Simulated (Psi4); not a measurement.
PH2: geometry relaxation (part 1 of 2)

The run: geometry relaxation of PH2, multiplicity 2. Method and program: HF/def2-SVP, UHF (Psi4 1.11).

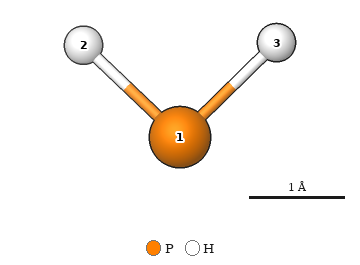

*The input geometry (ball-and-stick view, seen on its broad side; atoms are numbered from 1 in the order of the input).*

Bond lengths as drawn: H–P 1.42 Å.

Input file (job.py)
```python
import psi4

psi4.set_memory(1600000000)
psi4.set_num_threads(1)
psi4.core.set_output_file('psi4.out', False)

geom = psi4.geometry("""
0 2
P
H 1 1.421958
H 1 1.421962 2 91.97716
symmetry c1
""")

psi4.set_options({
    'reference': 'uhf',
    'geom_maxiter': 50,
})

E, wfn = psi4.optimize('scf/def2-SVP', molecule=geom, return_wfn=True)
print('E =', round(E, 9))
print(geom.to_string(dtype='xyz', units='Angstrom'))
```

Command:
```bash
python job.py
```

The program's output
```
gradient() will perform analytic gradient computation.

   => Loading Basis Set <=

    Name: DEF2-SVP
    Role: ORBITAL
    Keyword: BASIS

         ---------------------------------------------------------
                                   SCF
                              UHF Reference
                        1 Threads,   1525 MiB Core
         ---------------------------------------------------------

  ==> Geometry <==

    Molecular point group: c1
    Full point group: Cs

    Geometry (in Angstrom), charge = 0, multiplicity = 2:

       Center              X                  Y                   Z               Mass
    ------------   -----------------  -----------------  -----------------  -----------------
         P            0.043415012071     0.041941993874     0.000000000000    30.973761998420
         H            0.043415012071    -1.380016006126     0.000000000000     1.007825032230
         H           -1.377700436661     0.091001252117     0.000000000000     1.007825032230

  Running in c1 symmetry.

  Rotational constants: A =      9.12568  B =      7.99660  C =      4.26196 [cm^-1]
  Rotational constants: A = 273581.12789  B = 239732.18314  C = 127770.31035 [MHz]
  Nuclear repulsion =   11.423112172120092

  Charge       = 0
  Multiplicity = 2
  Electrons    = 17
  Nalpha       = 9
  Nbeta        = 8

  ==> Algorithm <==

  SCF Algorithm Type is DF.
  DIIS enabled.
  MOM disabled.
  Fractional occupation disabled.
  Guess Type is SAD.
  Energy threshold   = 1.00e-08
  Density threshold  = 1.00e-08
  Integral threshold = 1.00e-12

  ==> Primary Basis <==

  Basis Set: DEF2-SVP
    Blend: DEF2-SVP
    Number of shells: 14
    Number of basis functions: 28
    Number of Cartesian functions: 29
    Spherical Harmonics?: true
    Max angular momentum: 2

   => Loading Basis Set <=

    Name: (DEF2-SVP AUX)
    Role: JKFIT
    Keyword: DF_BASIS_SCF

  ==> Integral Setup <==

  DFHelper Memory: AOs need 0.001 GiB; user supplied 1.118 GiB.
  SCF_SUBTYPE=INCORE selected. In-core MEM_DF algorithm will be used.
  Using in-core AOs.

  ==> MemDFJK: Density-Fitted J/K Matrices <==

    J tasked:                   Yes
    K tasked:                   Yes
    wK tasked:                   No
    Memory [MiB]:              1144
    Algorithm:                 Core
    Schwarz Cutoff:           1E-12
    Mask sparsity (%):       0.0000
    Fitting Condition:        1E-10

   => Auxiliary Basis Set <=

  Basis Set: (DEF2-SVP AUX)
    Blend: DEF2-UNIVERSAL-JKFIT
    Number of shells: 50
    Number of basis functions: 164
    Number of Cartesian functions: 195
    Spherical Harmonics?: true
    Max angular momentum: 4

  Minimum eigenvalue in the overlap matrix is 2.9403342094E-02.
  Reciprocal condition number of the overlap matrix is 8.1075416228E-03.
    Using symmetric orthogonalization.

  ==> Pre-Iterations <==

  SCF Guess: Superposition of Atomic Densities via on-the-fly atomic UHF (no occupation information).

   -------------------------
    Irrep   Nso     Nmo
   -------------------------
     A         28      28
   -------------------------
    Total      28      28
   -------------------------

  ==> Iterations <==

                           Total Energy        Delta E     RMS |[F,P]|

   @DF-UHF iter SAD:  -341.27545974714690   -3.41275e+02   0.00000e+00
   @DF-UHF iter   1:  -341.74398246371760   -4.68523e-01   4.59940e-03 DIIS/ADIIS
   @DF-UHF iter   2:  -341.76151641186425   -1.75339e-02   1.42531e-03 DIIS/ADIIS
   @DF-UHF iter   3:  -341.76329952501152   -1.78311e-03   4.88863e-04 DIIS/ADIIS
   @DF-UHF iter   4:  -341.76359457211584   -2.95047e-04   1.20109e-04 DIIS/ADIIS
   @DF-UHF iter   5:  -341.76361390373478   -1.93316e-05   3.83890e-05 DIIS
   @DF-UHF iter   6:  -341.76361620032975   -2.29659e-06   1.52713e-05 DIIS
   @DF-UHF iter   7:  -341.76361667417501   -4.73845e-07   6.54050e-06 DIIS
   @DF-UHF iter   8:  -341.76361678997762   -1.15803e-07   2.33223e-06 DIIS
   @DF-UHF iter   9:  -341.76361680426226   -1.42846e-08   3.93914e-07 DIIS
   @DF-UHF iter  10:  -341.76361680451583   -2.53578e-10   7.37876e-08 DIIS
   @DF-UHF iter  11:  -341.76361680452419   -8.35598e-12   2.06071e-08 DIIS
   @DF-UHF iter  12:  -341.76361680452487   -6.82121e-13   3.42548e-09 DIIS
  Energy and wave function converged.

  ==> Post-Iterations <==

   @Spin Contamination Metric:   1.321604476E-02
   @S^2 Expected:                7.500000000E-01
   @S^2 Observed:                7.632160448E-01
   @S   Expected:                5.000000000E-01
   @S   Observed:                5.000000000E-01

    Orbital Energies [Eh]
    ---------------------

    Alpha Occupied:

       1A    -79.927425     2A     -7.498145     3A     -5.407267
       4A     -5.393773     5A     -5.391991     6A     -0.852811
       7A     -0.521210     8A     -0.426589     9A     -0.374899

    Alpha Virtual:

      10A      0.174730    11A      0.186294    12A      0.430438
      13A      0.480247    14A      0.549175    15A      0.716983
      16A      0.717045    17A      0.726089    18A      0.732541
      19A      0.853807    20A      0.868686    21A      1.035137
      22A      1.210174    23A      1.730700    24A      1.764825
      25A      1.857607    26A      1.941817    27A      2.414022
      28A      2.475459

    Beta Occupied:

       1A    -79.920377     2A     -7.489912     3A     -5.388933
       4A     -5.388475     5A     -5.375434     6A     -0.783435
       7A     -0.515716     8A     -0.402827

    Beta Virtual:

       9A      0.053452    10A      0.183575    11A      0.206192
      12A      0.464602    13A      0.481568    14A      0.589919
      15A      0.735283    16A      0.794746    17A      0.797776
      18A      0.815270    19A      0.861783    20A      0.876547
      21A      1.080691    22A      1.213998    23A      1.727487
      24A      1.771452    25A      1.865062    26A      1.940363
      27A      2.416669    28A      2.478383

    Final Occupation by Irrep:
              A
    DOCC [     8 ]
    SOCC [     1 ]
    NA   [     9 ]
    NB   [     8 ]

  @DF-UHF Final Energy:  -341.76361680452487

   => Energetics <=

    Nuclear Repulsion Energy =             11.4231121721200921
    One-Electron Energy =                -495.3142374850791043
    Two-Electron Energy =                 142.1275085084341470
    Total Energy =                       -341.7636168045248724

  UHF NO Occupations:
  HONO-2 :    7  A 1.9993339
  HONO-1 :    8  A 1.9942230
  HONO-0 :    9  A 1.0000000
  LUNO+0 :   10  A 0.0057770
  LUNO+1 :   11  A 0.0006661
  LUNO+2 :   12  A 0.0001809
  LUNO+3 :   13  A 0.0000009

Computation Completed

Properties will be evaluated at   0.000000,   0.000000,   0.000000 [a0]

Properties computed using the SCF density matrix

 Multipole Moments:

 ------------------------------------------------------------------------------------
     Multipole            Electronic (a.u.)      Nuclear  (a.u.)        Total (a.u.)
 ------------------------------------------------------------------------------------

 L = 1.  Multiply by 2.5417464519 to convert [e a0] to [Debye]
 Dipole X            :          1.0682596           -1.2907968           -0.2225372
 Dipole Y            :          1.0320115           -1.2470016           -0.2149902
 Dipole Z            :          0.0000000            0.0000000            0.0000000
 Magnitude           :                                                    0.3094246

 ------------------------------------------------------------------------------------

	total time  =          1 seconds =       0.02 minutes

         ------------------------------------------------------------
                                   SCF GRAD
         ------------------------------------------------------------

  ==> Geometry <==

    Molecular point group: c1
    Full point group: Cs

    Geometry (in Angstrom), charge = 0, multiplicity = 2:

       Center              X                  Y                   Z               Mass
    ------------   -----------------  -----------------  -----------------  -----------------
         P            0.043415012071     0.041941993874     0.000000000000    30.973761998420
         H            0.043415012071    -1.380016006126     0.000000000000     1.007825032230
         H           -1.377700436661     0.091001252117     0.000000000000     1.007825032230

  Nuclear repulsion =   11.423112172120092

  ==> Basis Set <==

  Basis Set: DEF2-SVP
    Blend: DEF2-SVP
    Number of shells: 14
    Number of basis functions: 28
    Number of Cartesian functions: 29
    Spherical Harmonics?: true
    Max angular momentum: 2

  ==> DFJKGrad: Density-Fitted SCF Gradients <==

    Gradient:                    1
    J tasked:                  Yes
    K tasked:                  Yes
    wK tasked:                  No
    Integrals threads:           1
    Memory [MiB]:             1144
    Schwarz Cutoff:          1E-12
    Fitting Condition:       1E-10

   => Auxiliary Basis Set <=

  Basis Set: (DEF2-SVP AUX)
    Blend: DEF2-UNIVERSAL-JKFIT
    Number of shells: 50
    Number of basis functions: 164
    Number of Cartesian functions: 195
    Spherical Harmonics?: true
    Max angular momentum: 4

  -Total Gradient:
     Atom            X                  Y                   Z
    ------   -----------------  -----------------  -----------------
       1        0.004154107137     0.004011447287     0.000000000000
       2       -0.001926685875    -0.002160513398    -0.000000000000
       3       -0.002227421262    -0.001850933889    -0.000000000000

	total time  =          0 seconds =       0.00 minutes

    			-----------------------------------------

    			 OPTKING 3.0: for geometry optimizations

    			        with contributions from

    			-----------------------------------------

	                            ===> Fragment 1 <==

	 Z (Atomic Numbers)          Masses                          Geom
	      15.000000            30.973762          0.08204248  0.07925888  0.00000000
	       1.000000             1.007825          0.08204248 -2.60785230  0.00000000
	       1.000000             1.007825         -2.60347651  0.17196744  0.00000000

	 - Coordinate -           - BOHR/RAD -       - ANG/DEG -
	 R(1,2)           =         2.687111           1.421958
	 R(1,3)           =         2.687119           1.421962
	 B(2,1,3)         =         1.605304          91.977160

	        --- Internal Coordinate Step in ANG or DEG, aJ/ANG or AJ/DEG ---
	-------------------------------------------------------------------------------
	           Coordinate      Previous         Force          Change          New
	           ----------      --------        ------          ------        ------
	               R(1,2)       1.42196       -0.01780       -0.00549       1.41647
	               R(1,3)       1.42196       -0.01781       -0.00549       1.41647
	             B(2,1,3)      91.97716        0.00039        1.85150      93.82866
	-------------------------------------------------------------------------------

	                                 ==> Convergence Check <==

	Measures of convergence in internal coordinates in au.

	Criteria marked as inactive (o), active & met (*), and active & unmet ( ).

	----------------------------------------------------------------------------------------------~
	   Step    Total Energy     Delta E     Max Force     RMS Force      Max Disp      RMS Disp   ~
	----------------------------------------------------------------------------------------------~
	  Convergence Criteria     1.00e-06 *    3.00e-04 *             o    1.20e-03 *             o~
	----------------------------------------------------------------------------------------------~
	     1    -341.76361680   -3.42e+02      5.18e-03      3.47e-03 o    3.23e-02      2.05e-02 o  ~
	----------------------------------------------------------------------------------------------

Next Geometry in Ang
	Fragment 1 (Ang)

	    P   0.0336321453   0.0324932004   0.0000000000
	    H   0.0565187317  -1.3837933427   0.0000000000
	    H  -1.3810212896   0.1042273822   0.0000000000

    Structure for next step:
    Molecular point group: c1
    Full point group: Cs

    Geometry (in Angstrom), charge = 0, multiplicity = 2:

    P
    H             1    1.416471
    H             1    1.416471      2   93.828660

gradient() will perform analytic gradient computation.

  ==> Geometry <==

    Molecular point group: c1
    Full point group: Cs

    Geometry (in Angstrom), charge = 0, multiplicity = 2:

       Center              X                  Y                   Z               Mass
    ------------   -----------------  -----------------  -----------------  -----------------
         P            0.043176547508     0.040383661429     0.000000000000    30.973761998420
         H            0.043176547508    -1.376087788299     0.000000000000     1.007825032230
         H           -1.370133175561     0.134965690996     0.000000000000     1.007825032230

  Running in c1 symmetry.

  Rotational constants: A =      9.51457  B =      7.81491  C =      4.29069 [cm^-1]
  Rotational constants: A = 285239.63237  B = 234285.02101  C = 128631.76527 [MHz]
  Nuclear repulsion =   11.463417516085833

  Charge       = 0
  Multiplicity = 2
  Electrons    = 17
  Nalpha       = 9
  Nbeta        = 8

  ==> Algorithm <==

  SCF Algorithm Type is DF.
  DIIS enabled.
  MOM disabled.
  Fractional occupation disabled.
  Guess Type is READ.
  Energy threshold   = 1.00e-08
  Density threshold  = 1.00e-08
  Integral threshold = 1.00e-12

   => Loading Basis Set <=

    Name: DEF2-SVP
    Role: ORBITAL
    Keyword: BASIS

  Reading orbitals from file scr/psi4.default.1058727.180.npy, no projection.

   => Auxiliary Basis Set <=

  Basis Set: (DEF2-SVP AUX)
    Blend: DEF2-UNIVERSAL-JKFIT
    Number of shells: 50
    Number of basis functions: 164
    Number of Cartesian functions: 195
    Spherical Harmonics?: true
    Max angular momentum: 4

  Minimum eigenvalue in the overlap matrix is 2.9261630415E-02.
  Reciprocal condition number of the overlap matrix is 8.0830397272E-03.
    Using symmetric orthogonalization.

  ==> Pre-Iterations <==

  SCF Guess: Orbitals guess was supplied from a previous computation.

   -------------------------------------------------------
    Irrep   Nso     Nmo     Nalpha   Nbeta   Ndocc  Nsocc
   -------------------------------------------------------
     A         28      28       9       8       8       1
   -------------------------------------------------------
    Total      28      28       9       8       8       1
   -------------------------------------------------------

  ==> Iterations <==

                           Total Energy        Delta E     RMS |[F,P]|
```

Timing: the Psi4 run behind this (3 atoms in its input) took 6 s on one thread of AMD EPYC 7R43 (Zen 3). The host was shared with other jobs.
